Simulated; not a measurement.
# SiH6O2F2: molecular dynamics (part 1 of 3)

System: SiH6O2F2.
Method: RHF/def2-SVP.

It belongs to a series of runs on one base structure; here: dynamics from the highest image of the converged band. Figures and captions count atoms from 1; the log counts them from 0 in places.

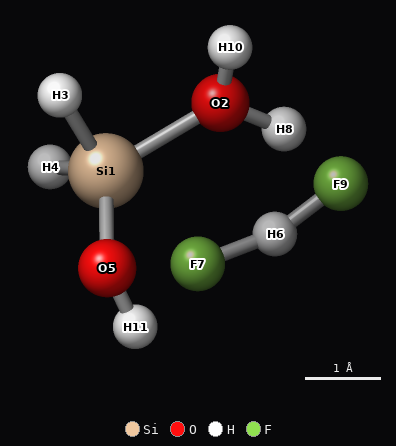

Fig. 1: The starting structure (ball-and-stick view, seen at a tilt; atoms are numbered from 1 in the order of the input). Bond lengths as drawn: F–H 1.12 to 1.13 Å, H–O 0.95 to 1.07 Å, H–Si 1.46 to 1.48 Å and O–Si 1.63 to 1.79 Å.

Input file:
```yaml
crystal:
  periodic: [false, false, false]
  atoms:
    - { symbol: Si, position_ang: [-0.678087, 0.390609, -0.73118] }
    - { symbol: O, position_ang: [0.100264, -1.148103, -0.241895] }
    - { symbol: H, position_ang: [-1.032746, -0.14707, -2.066953] }
    - { symbol: H, position_ang: [-1.9441, 0.609995, -0.039927] }
    - { symbol: O, position_ang: [0.344176, 1.594765, -1.134609] }
    - { symbol: H, position_ang: [0.588102, -0.040156, 1.722084] }
    - { symbol: F, position_ang: [0.051793, 0.815111, 1.225477] }
    - { symbol: H, position_ang: [0.583496, -1.28156, 0.698815] }
    - { symbol: F, position_ang: [1.035536, -1.05111, 1.873347] }
    - { symbol: H, position_ang: [0.237444, -1.823092, -0.893083] }
    - { symbol: H, position_ang: [0.714026, 2.080712, -0.412178] }
basis:
  gaussian: { orbitals: def2-SVP }
hamiltonian:
  xc: hf
md:
  timestep: 0.5
  n_steps: 200
  ensemble: nve
  temperature: 300.0
  initial_velocities: maxwell_boltzmann
  seed: 4818
```

Run on 2 threads of AMD EPYC (Zen 3), 16 GiB of memory available, shared host.

Command:
```bash
dft run input.yaml --threads 2 --pin off --max-ram 3072MiB --backend cpu --events-out ev --progress --plain --runs-dir out
```

What the program printed:
```
Engine: dft, x86_64-unknown-linux-gnu
Functional definition: HF
  exchange = exact_x
  correlation = 0
1068 factors; integrals over basis functions are off by at most 4.1e-4 eV
mean field evaluation 1: about -17431.1048 eV, gradient 4.6e1 eV
mean field evaluation 2: about -17431.1426 eV, gradient 4.6e1 eV
mean field evaluation 4: about -17434.8529 eV, gradient 2.8e0 eV
mean field evaluation 8: about -17434.8831 eV, gradient 1.0e-4 eV
mean field -17434.88310316 eV, -640.7201362531 hartree, gradient 2.4e-5 eV, S^2 0.000000; 0 other end points of the search recorded, 0 dependent functions left out
the calculation of the forces begins
reference -17434.88310316 eV, -640.7201362531 hartree; 27, 27 occupied and 77, 77 virtual orbitals, 1068 factors
md step     0: t =     0.00 fs  T =   300.0 K  F+E_penalty+E_count = -17434.88310316 eV  E_kin = 0.349002 eV  conserved = -17434.53410117 eV  (32 SCF iters)
these checks for a lower state are left out or cut short: starts, cluster_reference, orbital_swaps, neighbouring_geometries, increment
1068 factors; integrals over basis functions are off by at most 4.3e-4 eV
mean field evaluation 16: about -17434.8762 eV, gradient 4.0e-3 eV
mean field -17434.87616810 eV, -640.7198813942 hartree, gradient 4.2e-5 eV, S^2 0.000000; 0 other end points of the search recorded, 0 dependent functions left out
the calculation of the forces begins
reference -17434.87616810 eV, -640.7198813942 hartree; 27, 27 occupied and 77, 77 virtual orbitals, 1068 factors
md step     1: t =     0.50 fs  T =   294.2 K  F+E_penalty+E_count = -17434.87616810 eV  E_kin = 0.342254 eV  conserved = -17434.53391430 eV  (32 SCF iters)
[... from here on the SCF iterations and repeated set-up lines of each step are left out, up to the last step ...]
md step     2: t =     1.00 fs  T =   278.9 K  F+E_penalty+E_count = -17434.85795395 eV  E_kin = 0.324407 eV  conserved = -17434.53354710 eV  (32 SCF iters)
md step     3: t =     1.50 fs  T =   258.6 K  F+E_penalty+E_count = -17434.83400319 eV  E_kin = 0.300821 eV  conserved = -17434.53318172 eV  (33 SCF iters)
md step     4: t =     2.00 fs  T =   238.1 K  F+E_penalty+E_count = -17434.80992544 eV  E_kin = 0.276955 eV  conserved = -17434.53297017 eV  (33 SCF iters)
md step     5: t =     2.50 fs  T =   220.1 K  F+E_penalty+E_count = -17434.78901765 eV  E_kin = 0.256050 eV  conserved = -17434.53296769 eV  (33 SCF iters)
md step     6: t =     3.00 fs  T =   204.8 K  F+E_penalty+E_count = -17434.77138355 eV  E_kin = 0.238266 eV  conserved = -17434.53311780 eV  (32 SCF iters)
md step     7: t =     3.50 fs  T =   190.4 K  F+E_penalty+E_count = -17434.75477880 eV  E_kin = 0.221484 eV  conserved = -17434.53329475 eV  (33 SCF iters)
md step     8: t =     4.00 fs  T =   174.7 K  F+E_penalty+E_count = -17434.73656261 eV  E_kin = 0.203196 eV  conserved = -17434.53336630 eV  (33 SCF iters)
md step     9: t =     4.50 fs  T =   156.9 K  F+E_penalty+E_count = -17434.71575738 eV  E_kin = 0.182502 eV  conserved = -17434.53325577 eV  (33 SCF iters)
md step    10: t =     5.00 fs  T =   138.6 K  F+E_penalty+E_count = -17434.69420496 eV  E_kin = 0.161211 eV  conserved = -17434.53299392 eV  (33 SCF iters)
md step    11: t =     5.50 fs  T =   123.2 K  F+E_penalty+E_count = -17434.67602277 eV  E_kin = 0.143292 eV  conserved = -17434.53273058 eV  (33 SCF iters)
md step    12: t =     6.00 fs  T =   114.0 K  F+E_penalty+E_count = -17434.66526653 eV  E_kin = 0.132608 eV  conserved = -17434.53265845 eV  (33 SCF iters)
md step    13: t =     6.50 fs  T =   111.9 K  F+E_penalty+E_count = -17434.66303286 eV  E_kin = 0.130168 eV  conserved = -17434.53286513 eV  (33 SCF iters)
md step    14: t =     7.00 fs  T =   114.3 K  F+E_penalty+E_count = -17434.66618201 eV  E_kin = 0.132938 eV  conserved = -17434.53324377 eV  (33 SCF iters)
md step    15: t =     7.50 fs  T =   116.4 K  F+E_penalty+E_count = -17434.66896168 eV  E_kin = 0.135398 eV  conserved = -17434.53356412 eV  (33 SCF iters)
md step    16: t =     8.00 fs  T =   114.2 K  F+E_penalty+E_count = -17434.66649752 eV  E_kin = 0.132862 eV  conserved = -17434.53363562 eV  (33 SCF iters)
md step    17: t =     8.50 fs  T =   106.8 K  F+E_penalty+E_count = -17434.65770717 eV  E_kin = 0.124283 eV  conserved = -17434.53342450 eV  (32 SCF iters)
md step    18: t =     9.00 fs  T =    97.0 K  F+E_penalty+E_count = -17434.64585902 eV  E_kin = 0.112807 eV  conserved = -17434.53305185 eV  (33 SCF iters)
md step    19: t =     9.50 fs  T =    89.4 K  F+E_penalty+E_count = -17434.63673702 eV  E_kin = 0.104028 eV  conserved = -17434.53270924 eV  (54 SCF iters)
md step    20: t =    10.00 fs  T =    88.7 K  F+E_penalty+E_count = -17434.63568446 eV  E_kin = 0.103131 eV  conserved = -17434.53255354 eV  (33 SCF iters)
md step    21: t =    10.50 fs  T =    96.7 K  F+E_penalty+E_count = -17434.64515543 eV  E_kin = 0.112518 eV  conserved = -17434.53263729 eV  (33 SCF iters)
md step    22: t =    11.00 fs  T =   112.6 K  F+E_penalty+E_count = -17434.66387584 eV  E_kin = 0.130974 eV  conserved = -17434.53290196 eV  (33 SCF iters)
md step    23: t =    11.50 fs  T =   132.8 K  F+E_penalty+E_count = -17434.68774895 eV  E_kin = 0.154529 eV  conserved = -17434.53322037 eV  (33 SCF iters)
md step    24: t =    12.00 fs  T =   153.4 K  F+E_penalty+E_count = -17434.71186123 eV  E_kin = 0.178408 eV  conserved = -17434.53345340 eV  (33 SCF iters)
md step    25: t =    12.50 fs  T =   171.2 K  F+E_penalty+E_count = -17434.73266703 eV  E_kin = 0.199160 eV  conserved = -17434.53350667 eV  (33 SCF iters)
md step    26: t =    13.00 fs  T =   185.7 K  F+E_penalty+E_count = -17434.74941734 eV  E_kin = 0.216032 eV  conserved = -17434.53338526 eV  (33 SCF iters)
md step    27: t =    13.50 fs  T =   198.4 K  F+E_penalty+E_count = -17434.76399870 eV  E_kin = 0.230784 eV  conserved = -17434.53321495 eV  (33 SCF iters)
md step    28: t =    14.00 fs  T =   211.3 K  F+E_penalty+E_count = -17434.77895722 eV  E_kin = 0.245784 eV  conserved = -17434.53317367 eV  (33 SCF iters)
md step    29: t =    14.50 fs  T =   224.8 K  F+E_penalty+E_count = -17434.79482113 eV  E_kin = 0.261473 eV  conserved = -17434.53334788 eV  (32 SCF iters)
md step    30: t =    15.00 fs  T =   236.6 K  F+E_penalty+E_count = -17434.80883993 eV  E_kin = 0.275195 eV  conserved = -17434.53364452 eV  (33 SCF iters)
md step    31: t =    15.50 fs  T =   242.9 K  F+E_penalty+E_count = -17434.81639961 eV  E_kin = 0.282540 eV  conserved = -17434.53385959 eV  (32 SCF iters)
md step    32: t =    16.00 fs  T =   240.9 K  F+E_penalty+E_count = -17434.81410296 eV  E_kin = 0.280266 eV  conserved = -17434.53383679 eV  (33 SCF iters)
md step    33: t =    16.50 fs  T =   230.9 K  F+E_penalty+E_count = -17434.80216604 eV  E_kin = 0.268594 eV  conserved = -17434.53357203 eV  (32 SCF iters)
md step    34: t =    17.00 fs  T =   216.1 K  F+E_penalty+E_count = -17434.78454902 eV  E_kin = 0.251353 eV  conserved = -17434.53319629 eV  (32 SCF iters)
md step    35: t =    17.50 fs  T =   201.2 K  F+E_penalty+E_count = -17434.76699614 eV  E_kin = 0.234111 eV  conserved = -17434.53288518 eV  (32 SCF iters)
md step    36: t =    18.00 fs  T =   190.5 K  F+E_penalty+E_count = -17434.75433472 eV  E_kin = 0.221571 eV  conserved = -17434.53276367 eV  (33 SCF iters)
md step    37: t =    18.50 fs  T =   185.4 K  F+E_penalty+E_count = -17434.74850970 eV  E_kin = 0.215654 eV  conserved = -17434.53285526 eV  (33 SCF iters)
md step    38: t =    19.00 fs  T =   184.9 K  F+E_penalty+E_count = -17434.74816957 eV  E_kin = 0.215078 eV  conserved = -17434.53309147 eV  (33 SCF iters)
md step    39: t =    19.50 fs  T =   186.0 K  F+E_penalty+E_count = -17434.74971720 eV  E_kin = 0.216364 eV  conserved = -17434.53335358 eV  (34 SCF iters)
md step    40: t =    20.00 fs  T =   185.4 K  F+E_penalty+E_count = -17434.74917453 eV  E_kin = 0.215652 eV  conserved = -17434.53352281 eV  (35 SCF iters)
md step    41: t =    20.50 fs  T =   181.0 K  F+E_penalty+E_count = -17434.74406442 eV  E_kin = 0.210540 eV  conserved = -17434.53352467 eV  (35 SCF iters)
md step    42: t =    21.00 fs  T =   172.9 K  F+E_penalty+E_count = -17434.73455133 eV  E_kin = 0.201177 eV  conserved = -17434.53337410 eV  (35 SCF iters)
md step    43: t =    21.50 fs  T =   163.3 K  F+E_penalty+E_count = -17434.72315584 eV  E_kin = 0.189967 eV  conserved = -17434.53318846 eV  (34 SCF iters)
md step    44: t =    22.00 fs  T =   154.6 K  F+E_penalty+E_count = -17434.71292864 eV  E_kin = 0.179810 eV  conserved = -17434.53311818 eV  (35 SCF iters)
md step    45: t =    22.50 fs  T =   147.8 K  F+E_penalty+E_count = -17434.70520202 eV  E_kin = 0.171991 eV  conserved = -17434.53321145 eV  (35 SCF iters)
md step    46: t =    23.00 fs  T =   142.3 K  F+E_penalty+E_count = -17434.69886882 eV  E_kin = 0.165515 eV  conserved = -17434.53335338 eV  (34 SCF iters)
md step    47: t =    23.50 fs  T =   136.4 K  F+E_penalty+E_count = -17434.69205046 eV  E_kin = 0.158684 eV  conserved = -17434.53336634 eV  (35 SCF iters)
md step    48: t =    24.00 fs  T =   130.2 K  F+E_penalty+E_count = -17434.68469872 eV  E_kin = 0.151521 eV  conserved = -17434.53317804 eV  (35 SCF iters)
md step    49: t =    24.50 fs  T =   126.2 K  F+E_penalty+E_count = -17434.67970248 eV  E_kin = 0.146820 eV  conserved = -17434.53288272 eV  (34 SCF iters)
md step    50: t =    25.00 fs  T =   128.0 K  F+E_penalty+E_count = -17434.68154695 eV  E_kin = 0.148891 eV  conserved = -17434.53265595 eV  (34 SCF iters)
md step    51: t =    25.50 fs  T =   138.5 K  F+E_penalty+E_count = -17434.69369554 eV  E_kin = 0.161067 eV  conserved = -17434.53262862 eV  (34 SCF iters)
md step    52: t =    26.00 fs  T =   157.9 K  F+E_penalty+E_count = -17434.71655076 eV  E_kin = 0.183726 eV  conserved = -17434.53282444 eV  (57 SCF iters)
md step    53: t =    26.50 fs  T =   183.8 K  F+E_penalty+E_count = -17434.74701238 eV  E_kin = 0.213839 eV  conserved = -17434.53317290 eV  (34 SCF iters)
md step    54: t =    27.00 fs  T =   211.4 K  F+E_penalty+E_count = -17434.77953575 eV  E_kin = 0.245983 eV  conserved = -17434.53355290 eV  (34 SCF iters)
md step    55: t =    27.50 fs  T =   235.7 K  F+E_penalty+E_count = -17434.80805186 eV  E_kin = 0.274218 eV  conserved = -17434.53383404 eV  (35 SCF iters)
md step    56: t =    28.00 fs  T =   252.9 K  F+E_penalty+E_count = -17434.82807776 eV  E_kin = 0.294169 eV  conserved = -17434.53390910 eV  (34 SCF iters)
md step    57: t =    28.50 fs  T =   261.9 K  F+E_penalty+E_count = -17434.83843061 eV  E_kin = 0.304698 eV  conserved = -17434.53373228 eV  (35 SCF iters)
md step    58: t =    29.00 fs  T =   265.2 K  F+E_penalty+E_count = -17434.84190153 eV  E_kin = 0.308539 eV  conserved = -17434.53336287 eV  (35 SCF iters)
md step    59: t =    29.50 fs  T =   267.6 K  F+E_penalty+E_count = -17434.84423627 eV  E_kin = 0.311258 eV  conserved = -17434.53297798 eV  (34 SCF iters)
md step    60: t =    30.00 fs  T =   273.8 K  F+E_penalty+E_count = -17434.85134596 eV  E_kin = 0.318550 eV  conserved = -17434.53279550 eV  (35 SCF iters)
md step    61: t =    30.50 fs  T =   286.3 K  F+E_penalty+E_count = -17434.86599551 eV  E_kin = 0.333070 eV  conserved = -17434.53292505 eV  (35 SCF iters)
md step    62: t =    31.00 fs  T =   303.3 K  F+E_penalty+E_count = -17434.88615643 eV  E_kin = 0.352873 eV  conserved = -17434.53328300 eV  (35 SCF iters)
md step    63: t =    31.50 fs  T =   320.3 K  F+E_penalty+E_count = -17434.90627846 eV  E_kin = 0.372621 eV  conserved = -17434.53365750 eV  (35 SCF iters)
md step    64: t =    32.00 fs  T =   332.4 K  F+E_penalty+E_count = -17434.92052303 eV  E_kin = 0.386665 eV  conserved = -17434.53385785 eV  (35 SCF iters)
md step    65: t =    32.50 fs  T =   336.9 K  F+E_penalty+E_count = -17434.92574623 eV  E_kin = 0.391936 eV  conserved = -17434.53381048 eV  (35 SCF iters)
md step    66: t =    33.00 fs  T =   334.5 K  F+E_penalty+E_count = -17434.92273014 eV  E_kin = 0.389175 eV  conserved = -17434.53355510 eV  (35 SCF iters)
md step    67: t =    33.50 fs  T =   328.7 K  F+E_penalty+E_count = -17434.91559530 eV  E_kin = 0.382396 eV  conserved = -17434.53319880 eV  (35 SCF iters)
md step    68: t =    34.00 fs  T =   324.2 K  F+E_penalty+E_count = -17434.91006634 eV  E_kin = 0.377187 eV  conserved = -17434.53287972 eV  (35 SCF iters)
md step    69: t =    34.50 fs  T =   325.3 K  F+E_penalty+E_count = -17434.91122192 eV  E_kin = 0.378483 eV  conserved = -17434.53273914 eV  (34 SCF iters)
md step    70: t =    35.00 fs  T =   333.9 K  F+E_penalty+E_count = -17434.92126206 eV  E_kin = 0.388392 eV  conserved = -17434.53287011 eV  (35 SCF iters)
md step    71: t =    35.50 fs  T =   348.1 K  F+E_penalty+E_count = -17434.93816171 eV  E_kin = 0.404927 eV  conserved = -17434.53323440 eV  (35 SCF iters)
md step    72: t =    36.00 fs  T =   363.4 K  F+E_penalty+E_count = -17434.95637302 eV  E_kin = 0.422737 eV  conserved = -17434.53363585 eV  (34 SCF iters)
md step    73: t =    36.50 fs  T =   374.8 K  F+E_penalty+E_count = -17434.96983062 eV  E_kin = 0.435999 eV  conserved = -17434.53383132 eV  (35 SCF iters)
md step    74: t =    37.00 fs  T =   379.8 K  F+E_penalty+E_count = -17434.97557840 eV  E_kin = 0.441867 eV  conserved = -17434.53371101 eV  (34 SCF iters)
md step    75: t =    37.50 fs  T =   379.9 K  F+E_penalty+E_count = -17434.97537524 eV  E_kin = 0.441988 eV  conserved = -17434.53338764 eV  (35 SCF iters)
md step    76: t =    38.00 fs  T =   379.0 K  F+E_penalty+E_count = -17434.97401975 eV  E_kin = 0.440920 eV  conserved = -17434.53309978 eV  (35 SCF iters)
md step    77: t =    38.50 fs  T =   380.7 K  F+E_penalty+E_count = -17434.97584156 eV  E_kin = 0.442834 eV  conserved = -17434.53300763 eV  (35 SCF iters)
md step    78: t =    39.00 fs  T =   386.2 K  F+E_penalty+E_count = -17434.98231523 eV  E_kin = 0.449238 eV  conserved = -17434.53307716 eV  (35 SCF iters)
md step    79: t =    39.50 fs  T =   394.9 K  F+E_penalty+E_count = -17434.99250386 eV  E_kin = 0.459353 eV  conserved = -17434.53315123 eV  (35 SCF iters)
md step    80: t =    40.00 fs  T =   405.9 K  F+E_penalty+E_count = -17435.00534488 eV  E_kin = 0.472232 eV  conserved = -17434.53311297 eV  (34 SCF iters)
md step    81: t =    40.50 fs  T =   419.8 K  F+E_penalty+E_count = -17435.02140063 eV  E_kin = 0.488417 eV  conserved = -17434.53298378 eV  (34 SCF iters)
md step    82: t =    41.00 fs  T =   438.1 K  F+E_penalty+E_count = -17435.04258043 eV  E_kin = 0.509682 eV  conserved = -17434.53289816 eV  (34 SCF iters)
md step    83: t =    41.50 fs  T =   461.7 K  F+E_penalty+E_count = -17435.07015004 eV  E_kin = 0.537149 eV  conserved = -17434.53300149 eV  (34 SCF iters)
md step    84: t =    42.00 fs  T =   489.3 K  F+E_penalty+E_count = -17435.10257959 eV  E_kin = 0.569244 eV  conserved = -17434.53333515 eV  (34 SCF iters)
md step    85: t =    42.50 fs  T =   516.8 K  F+E_penalty+E_count = -17435.13497748 eV  E_kin = 0.601203 eV  conserved = -17434.53377456 eV  (55 SCF iters)
md step    86: t =    43.00 fs  T =   538.9 K  F+E_penalty+E_count = -17435.16101367 eV  E_kin = 0.626939 eV  conserved = -17434.53407432 eV  (34 SCF iters)
md step    87: t =    43.50 fs  T =   552.3 K  F+E_penalty+E_count = -17435.17659162 eV  E_kin = 0.642566 eV  conserved = -17434.53402561 eV  (33 SCF iters)
md step    88: t =    44.00 fs  T =   558.1 K  F+E_penalty+E_count = -17435.18285896 eV  E_kin = 0.649215 eV  conserved = -17434.53364416 eV  (34 SCF iters)
md step    89: t =    44.50 fs  T =   561.0 K  F+E_penalty+E_count = -17435.18585982 eV  E_kin = 0.652658 eV  conserved = -17434.53320189 eV  (34 SCF iters)
```

The run behind this (11 atoms in its input) took 4.7 min on 2 threads of AMD EPYC 7R43 (Zen 3). The machine was shared with other jobs. The program was a development build.
